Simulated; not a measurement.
# Infrared lines of KYSe₂

KYSe₂, tetragonal, space group P4̄m2 (No. 115), with a = 4.375 Å and c = 7.556 Å. The modes were computed with LDA by linear response (a plane-wave cutoff of 420 eV and 6 × 6 × 4 k-points), at the computed lattice constants. Each line is drawn with a width of 8 cm⁻¹, chosen for the plot; the lines are those of transverse modes, and the longitudinal ones of polar modes lie higher.

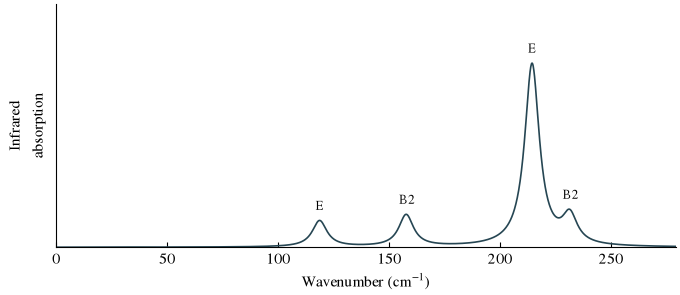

The primitive cell has four atoms, so there are 9 optical modes at the zone centre; they fall on six frequencies. The strongest infrared line is the E one at 214.5 cm⁻¹.

This is a hypothetical crystal: its structure was drawn up for calculations, not measured.

Run time: 5.9 min on 2 threads of Arm Neoverse N1, shared host (DFPT phonons, LDA, KYSe2, 4 atoms, k-mesh 6×6×4, cutoff 420 eV).
